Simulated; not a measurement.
## KCl: single-point calculation

The run: single-point calculation of KCl (Pm-3m, 2 atoms in the cell). Method and program: independent-particle optics of PBE bands, plane waves, PAW, no spin polarisation.

The structure was built on a prototype by a generator. The geometry comes from this level: r2SCAN. Figures and captions count atoms from 1; the log counts them from 0 in places.

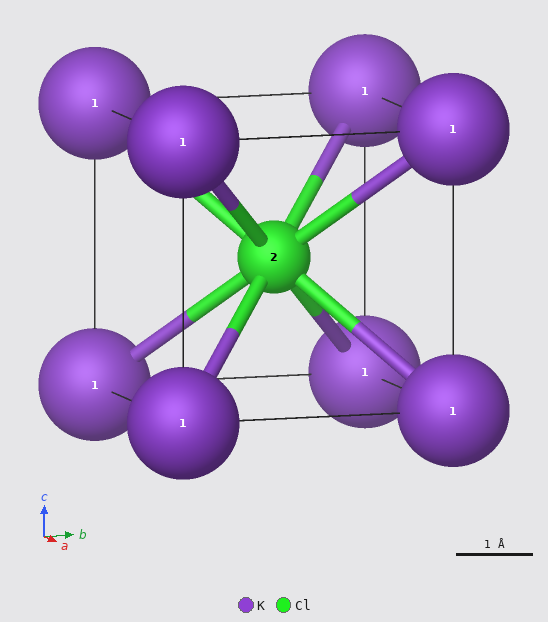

Figure 1. The structure as given in the input (ball-and-stick view of the cell of the calculation, seen slightly off an axis; atoms are numbered from 1 in the order of the input). An atom can appear more than once, as a periodic image.

### Input
```yaml
crystal:
  lattice:
    - [3.7711682885, 0.0, 0.0]
    - [0.0, 3.7711682885, 0.0]
    - [0.0, 0.0, 3.7711682885]
  atoms:
    - { symbol: K, position: [0.0, 0.0, 0.0] }
    - { symbol: Cl, position: [0.5, 0.5, 0.5] }
kpoints:
  mp_grid: { grid: [6, 6, 6] }
hamiltonian:
  xc: pbe
scf:
  occupations: { method: fixed }
output:
  optics:
    e_range: [0, 20]
    de: 0.05
    sigma: 0.1
    bands: { spectra_wanted_up_to: 20 }
```

Run as:
```bash
dft run input.yaml --threads 4 --pin off --max-ram 3686MiB --backend cpu --events-out ev --progress --plain --runs-dir out
```

### What the program printed
```
Engine: dft, aarch64-unknown-linux-gnu
Pseudopotentials: kind: paw
Pseudopotential: K, paw, valence charge 9, recommended cutoff 420 eV (normal), K.paw
Pseudopotential: Cl, paw, valence charge 7, recommended cutoff 420 eV (normal), Cl.paw
Functional definition: PBE
  parameter kappa = 0.804
  parameter beta = 0.06672455060314922
  exchange = pbe_x(kappa = kappa, mu = beta*pi^2/3)
  correlation = pbe_c(beta = beta)
Crystal: 2 atoms, lattice volume = 53.632 Å³
Basis set: ecut = 420 eV, 1021 PW (Γ)
Bands: 12, of which v1, the nominal top of the filled ones, is band 8 counted from 1 (7 counted from 0)
Symmetry: 48 space group operations
Space group: Pm-3m (ITA 221), of the structure as read, at distance tolerance 3.8e-5 Å
k-points: 20 of 216
Non-local potential: K, projectors of the file, l = 0: 3, l = 1: 2, l = 2: 2
Non-local potential: Cl, projectors of the file, l = 0: 2, l = 1: 2, l = 2: 2
PAW form: soft (Blöchl's): semilocal exchange-correlation on the pseudo side does not see the compensation charge
PAW one-centre angular grid: K, 110 points (default); XC on 64 Gauss nodes
PAW one-centre angular grid: Cl, 110 points (default); XC on 64 Gauss nodes
Initial density: superposition of atomic densities (neutral atoms: chi_scale 0, normalization atom), corrected by the library's trained network
Initial wavefunctions: pseudopotential atomic-orbital guess
Functional: x = pbe(κ = 0.804, μ = 0.2195149727645171), c = pbe(β = 0.06672455060314922)
SCF iter   1: F=—  HF=-2621.061271 eV  |F-HF|=—  |Δ(HF+E_count)|=         —  Δρ=3.56e-4  dr2=1.15e-4  ethr=1.77e-3  ⟨swp⟩=4.8  Hψ=1311  notcnv=0  defer=27
preconditioner: auto → none  [insulator: Δε(μ)=5.016 eV  Ē_g=15.369 eV  n_scr=6 (ndim 8)  ℏωp=19.0 eV  f_vac=0.007  ε∞_Penn≈2.5]
SCF iter   2: F=—  HF=-2621.061063 eV  |F-HF|=—  |Δ(HF+E_count)|=   2.08e-4  Δρ=1.74e-4  dr2=1.99e-5  ethr=7.19e-7  ⟨swp⟩=2.1  Hψ=597  notcnv=0  defer=34
SCF iter   3: F=—  HF=-2621.061062 eV  |F-HF|=—  |Δ(HF+E_count)|=   1.46e-6  Δρ=8.57e-5  dr2=3.90e-6  ethr=1.24e-7  ⟨swp⟩=2.0  Hψ=380  notcnv=0  defer=25
SCF iter   4: F=—  HF=-2621.061053 eV  |F-HF|=—  |Δ(HF+E_count)|=   8.79e-6  Δρ=2.18e-5  dr2=1.16e-7  ethr=2.44e-8  ⟨swp⟩=2.0  Hψ=335  notcnv=0
SCF iter   5: F=—  HF=-2621.061058 eV  |F-HF|=—  |Δ(HF+E_count)|=   5.57e-6  Δρ=6.07e-6  dr2=1.35e-8  ethr=7.28e-10  ⟨swp⟩=2.0  Hψ=378  notcnv=0
SCF iter   6: F=—  HF=-2621.061058 eV  |F-HF|=—  |Δ(HF+E_count)|=   1.10e-8  Δρ=1.03e-6  dr2=5.36e-10  ethr=8.43e-11  ⟨swp⟩=2.2  Hψ=387  notcnv=0
SCF iter   7: F=-2621.061058 eV  HF=-2621.061058 eV  |F-HF|=2.27e-12  |Δ(HF+E_count)|=  9.28e-11  Δρ=6.93e-8  dr2=2.86e-12  ethr=1.00e-12  ⟨swp⟩=3.3  Hψ=1205  notcnv=0
SCF 1 converged in 7 iterations: F = -2621.061058 eV  dr2 = 2.86e-12
  greatest PAW one-centre occupation: 0.987 electrons in one spin orbital (limit 2), on the K atom at site 0 (counted from 0), in its partial waves of l = 0
```

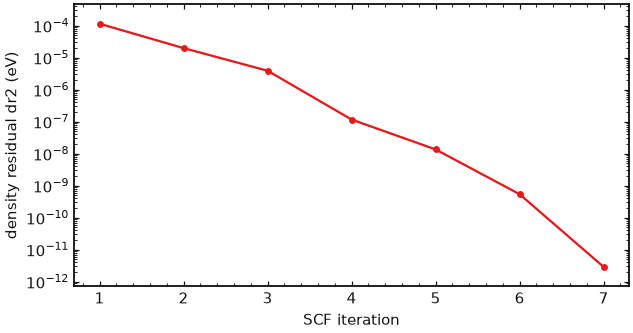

Figure 2. Convergence of the self-consistent field: density residual dr2 against the SCF iteration. The residual falls at every step.

```
NSCF: frozen V_eff on 20 k-points
Optics k sum: 0 of 20 k-points
Optics k sum: 1 of 20 k-points
Optics k sum: 2 of 20 k-points
Optics k sum: 3 of 20 k-points
Optics k sum: 4 of 20 k-points
Optics k sum: 5 of 20 k-points
Optics k sum: 6 of 20 k-points
Optics k sum: 7 of 20 k-points
Optics k sum: 8 of 20 k-points
Optics k sum: 9 of 20 k-points
Optics k sum: 10 of 20 k-points
Optics k sum: 11 of 20 k-points
Optics k sum: 12 of 20 k-points
Optics k sum: 13 of 20 k-points
Optics k sum: 14 of 20 k-points
Optics k sum: 15 of 20 k-points
Optics k sum: 16 of 20 k-points
Optics k sum: 17 of 20 k-points
Optics k sum: 18 of 20 k-points
Optics k sum: 19 of 20 k-points
Optics k sum: 20 of 20 k-points
Optics k sum: 0 of 20 k-points
Optics k sum: 1 of 20 k-points
Optics k sum: 2 of 20 k-points
Optics k sum: 3 of 20 k-points
Optics k sum: 4 of 20 k-points
Optics k sum: 5 of 20 k-points
Optics k sum: 6 of 20 k-points
Optics k sum: 7 of 20 k-points
Optics k sum: 8 of 20 k-points
Optics k sum: 9 of 20 k-points
Optics k sum: 10 of 20 k-points
Optics k sum: 11 of 20 k-points
Optics k sum: 12 of 20 k-points
Optics k sum: 13 of 20 k-points
Optics k sum: 14 of 20 k-points
Optics k sum: 15 of 20 k-points
Optics k sum: 16 of 20 k-points
Optics k sum: 17 of 20 k-points
Optics k sum: 18 of 20 k-points
Optics k sum: 19 of 20 k-points
Optics k sum: 20 of 20 k-points
output.optics: what the bands over the 33 summed would add to eps1, eps2 and the energy-loss function is held between a lower and an upper bound (5 Lanczos steps). eps1, eps2 and their loss function (loss_summed_bands) are given on every row as the summed bands alone make them. Along an axis, on a row where the two bounds hold the loss function to about 1 % of the greater of itself and 0.5 % of |1/eps|, its cell (loss_completed) is given, with the completed eps1 and eps2 that it is formed of (a cell that is left empty reads nan in the table and null in the record). The two bounds hold it so along every axis on all 401 rows up to 20.000 eV. The run works to bound the rows up to 20.000 eV and no higher ones: a peak of the loss function over that energy may be left empty with no warning. To have the run work for it, set output.optics.bands.spectra_wanted_up_to to a higher energy. perfect_screening_sum, loss_f_sum_n_eff and, beside carriers, perfect_screening_limit are those of loss_summed_bands: over the bounded function the two sums would run over rows that are not all bounded, and lack what the bands left out lay past the top of the energy grid. Bounded is said of the bands left out alone, which are those that the basis at basis.ecutwfc holds: it says nothing of that cutoff, of the k-point mesh, of what the sum inside its cells errs by (eps2_relative_error), of the factors of all_electron_strengths, nor of how far the SCF is converged. The bands left out are taken at the k-points, and what their mean over the points' cells stands off that by is in neither bound: the run's estimate of it, which the test of a row counts in, is 0.01 % of |eps| at the most among the values given; where the mean stood off by over 0.5 % the points' spread read 0.1 to 3 times that
SCF converged after 7 iterations
Free energy (F): -2621.061058 eV
Harris-Foulkes:  -2621.061058 eV  (|F-HF|=2.27e-12)
Internal energy: -2621.061058 eV  (E = F + TS)
E sigma→0 (E₀):  -2621.061058 eV
Fermi energy:    2.569324 eV
--- Per-component energies (eV) ---
  E_band       = -113.405482
  E_kinetic    = 416.363475
  E_local      = -736.925792  (includes V_loc(G=0)·N_el)
  E_nonlocal   = 41.051523
  E_hartree    = 240.082114
  E_xc         = -243.375047
  E_vxc        = -288.325405  (∫ρ·V_xc dr)
  E_paw        = -1441.149892  (= ΣΔE_a)
  E_vpaw       = -25.733622  (= ΣTr[D̂ρ^β])
  E_aug_tail   = 0.000087  (compensation charges beyond the density's cutoff)
  E_ewald      = -897.107528
  E_smearing   = -0.000000  (= −TS)
  E_closure    = 0.000000  (closes the sum)
  Σ components = -2621.061058   (vs F -2621.061058, Δ=0.00e0)
--- Band table (eV; the first three rows and the last of 20) ---
  k-point 0: bands = ["-25.3960", "-10.1002", "-8.7719", "-8.7719", "-8.7719", "2.3565", "2.3565", "2.3565", "7.5997", "9.0808", "9.0808", "13.2671"]
  k-point 1: bands = ["-25.3900", "-10.1461", "-8.7627", "-8.7627", "-8.7367", "1.8387", "2.3516", "2.3516", "8.2351", "9.3149", "9.6678", "13.1792"]
  k-point 2: bands = ["-25.3780", "-10.2410", "-8.7442", "-8.7442", "-8.6566", "1.0183", "2.3407", "2.3407", "9.5430", "9.9569", "10.8019", "13.1229"]
  k-point 19: bands = ["-25.3291", "-9.6413", "-8.9680", "-8.9680", "-8.9680", "1.1319", "1.1319", "1.1319", "11.5064", "11.5064", "11.5064", "12.6549"]
```

### File optics_head.txt
```
# E[eV]	eps2_xx	eps2_yy	eps2_zz	eps2_xy	eps2_xz	eps2_yz	eps1_xx	eps1_yy	eps1_zz	eps1_xy	eps1_xz	eps1_yz	loss_summed_bands_xx	loss_summed_bands_yy	loss_summed_bands_zz	eps1_completed_xx	eps1_completed_yy	eps1_completed_zz	eps2_completed_xx	eps2_completed_yy	eps2_completed_zz	loss_completed_xx	loss_co
# format = dft-optics/6
# eps_inf(xx yy zz) = 2.865665 2.865665 2.865665
# eps_inf_bands = all
# eps_inf_summed_bands(xx yy zz) = 2.854256 2.854256 2.854256
# eps_inf_completed(xx yy zz) = 2.865665 2.865665 2.865665
# k_sum = mesh_cells
# eps2_relative_error = 0.0013
# eps_inf_relative_error = 0.0041
# f_sum_n_eff(xx yy zz) = 12.161371 12.161371 12.161371 of n_electrons = 16.000000
# f_sum_n_eff_momentum_only(xx yy zz) = 14.985083 14.985083 14.985083
# loss_f_sum_n_eff(xx yy zz) = 12.161528 12.161528 12.161528
# perfect_screening_sum(xx yy zz) = 0.649646 0.649646 0.649646
# perfect_screening_sum_on_rows(xx yy zz) = 0.649646 0.649646 0.649646
# the maxima of the summed bands' own loss function (the loss_summed_bands columns) are measured between the rows too: peak_sampling_summed_bands says what part of their heights the rows count for, and missed_extrema_summed_bands lists those of which they count for under four fifths, the half width
# peak_sampling_summed_bands_xx(least_part_sampled least_sampled_at_ev n_extrema n_missed) = 9.935157e-1 14.677587548395776 14 0
# peak_sampling_summed_bands_yy(least_part_sampled least_sampled_at_ev n_extrema n_missed) = 9.935157e-1 14.677587548395778 14 0
# peak_sampling_summed_bands_zz(least_part_sampled least_sampled_at_ev n_extrema n_missed) = 9.935157e-1 14.677587548395776 14 0
# peak_sampling_completed and missed_extrema_completed say the same of the loss function that is bounded in the bands left out (the loss_completed columns), of its maxima between two points that are bounded alone
# peak_sampling_completed_xx(least_part_sampled least_sampled_at_ev n_extrema n_missed) = 9.927846e-1 14.676371534174649 14 0
# peak_sampling_completed_yy(least_part_sampled least_sampled_at_ev n_extrema n_missed) = 9.927846e-1 14.676371534174649 14 0
# peak_sampling_completed_zz(least_part_sampled least_sampled_at_ev n_extrema n_missed) = 9.927846e-1 14.676371534174645 14 0
# n_bands = 33
# n_bands_set_by = photon_energy
# the loss_summed_bands columns' heights are not shown to be converged in n_bands (drawn for output.optics.bands)
# valid_up_to_ev = 29.013774
# least_direct_gap_ev = 5.243193e0 at k(fractional) = 0.000000 0.000000 0.000000, k_point = 0, channel = 0, bands = 7 8 (counted from 0)
# evaluated_top_ev = 60.250000
# all_electron_strengths = true
# band_completion = completed
# the eps1, eps2 and loss_summed_bands columns, and eps_inf_summed_bands or eps1_interband_at_0, are the summed bands' own on every row. eps_inf is eps_inf_completed where that is given along all three axes. loss_summed_bands is the loss function of that eps1 and eps2 (beside carriers the total's).
# response = whole
# tolerance = 0.01
# method = lanczos_chains
# lanczos_steps = 5
# chains_run = together
# ended_by = wanted_rows_settled
# boundable_up_to_ev = 29.013774
# wanted_up_to_ev = 20.000000
# the run works to bound the rows up to wanted_up_to_ev and no higher ones, so that a peak of the completed columns over that energy may read nan with no warning: a higher spectra_wanted_up_to under output.optics.bands (a deck at auto types it in the place of auto) has the run work for it too
# change_inside_cells = 0.0001 (estimated)
# the bands left out are taken at the k-points, and what their mean over the points' cells stands off that by is in neither bound: this much, as a part of |eps| at the most among the values given, which the test of a row counts in (under method = linear_solves it holds an estimate of how far a sum a
# bound_at_0(xx yy zz) = bounded bounded bounded
# rows_by_bound_xx(bounded bounds_too_wide limited_by_band_error limited_by_mesh_spread above_boundable_range not_finite) = 401 0 0 0 0 0
# rows_by_bound_yy(bounded bounds_too_wide limited_by_band_error limited_by_mesh_spread above_boundable_range not_finite) = 401 0 0 0 0 0
# rows_by_bound_zz(bounded bounds_too_wide limited_by_band_error limited_by_mesh_spread above_boundable_range not_finite) = 401 0 0 0 0 0
# bounded_ranges_ev_xx = 0.000000-20.000000
# bounded_ranges_ev_yy = 0.000000-20.000000
# bounded_ranges_ev_zz = 0.000000-20.000000
```

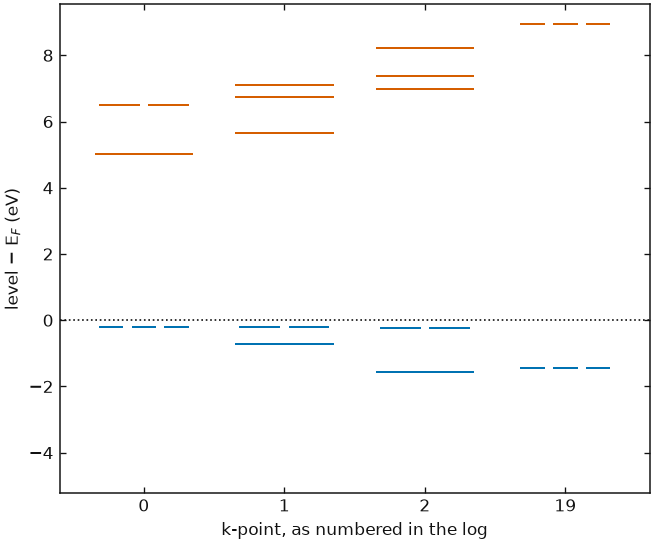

Figure 3. Kohn–Sham levels near the Fermi level (dotted) at the few k-points that the log prints; levels within 0.02 eV of each other stand side by side. Among these points the highest filled and lowest empty levels are 5.24 eV apart; the gap on the full mesh, 5.03 eV, has an edge at a point that isn't printed.

### Key numbers

| quantity | value |
| --- | --- |
| outcome | converged |
| space group (tolerance 0.01 Å) | Pm-3m (221) |
| electrons treated | 16 |
| free energy | −2621.0611 eV |
| Fermi energy | 2.569 eV |
| gap on the k-point mesh | 5.03 eV |
| hardware | 4 threads of Arm Neoverse V1, 24 GiB of memory available, shared host |
| wall time | 4 s (CPU time 14 s) |
| peak memory | 0.51 GiB |
